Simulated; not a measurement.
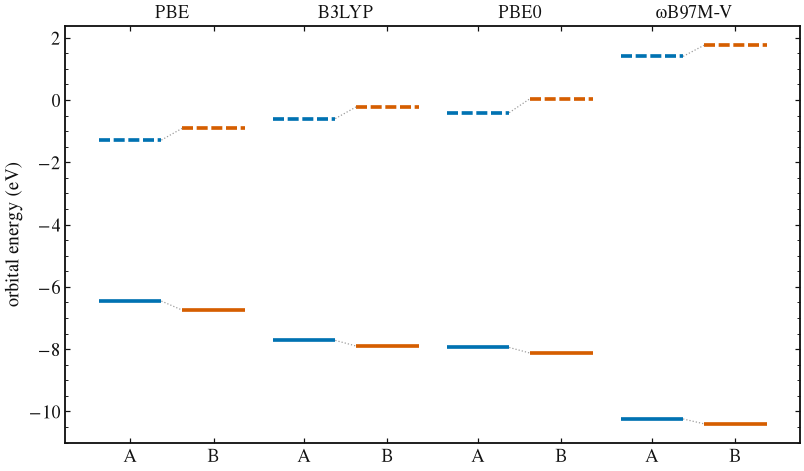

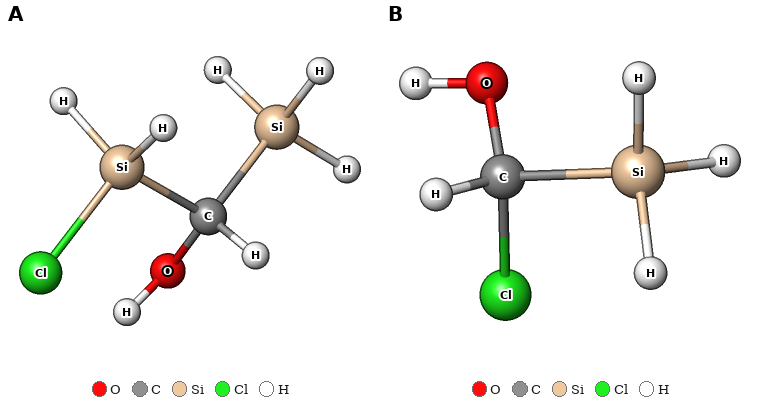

One change: A, CH₇ClOSi₂ (SMILES O[C@@H]([SiH3])[SiH2]Cl), becomes B, CH₅ClOSi (SMILES O[C@H]([SiH3])Cl). SiH₂Cl (bound through Si) on C is replaced by Cl. HOMO (solid) and LUMO (dashed) computed in def2-TZVPP at PBE0-D4/def2-TZVP geometries, both minima by their frequencies, gas phase. Empty levels above zero depend strongly on the basis.

What does the change do to HOMO and LUMO?

Answer. PBE: the HOMO falls by 0.29 eV, the LUMO rises by 0.38 eV, and the separation goes from 5.17 to 5.84 eV. B3LYP: the HOMO falls by 0.18 eV, the LUMO rises by 0.38 eV, and the separation goes from 7.12 to 7.68 eV. PBE0: the HOMO falls by 0.18 eV, the LUMO rises by 0.45 eV, and the separation goes from 7.54 to 8.17 eV. ωB97M-V: the HOMO falls by 0.16 eV, the LUMO rises by 0.36 eV, and the separation goes from 11.64 to 12.15 eV.

Do the functionals agree on the effect?

Answer. They agree on the direction for both levels; the HOMO shift lies between −0.29 and −0.16 eV and the LUMO shift between 0.36 and 0.45 eV, while the separations themselves differ by up to 6.5 eV between functionals.

Caveats: one conformer of each flexible molecule.
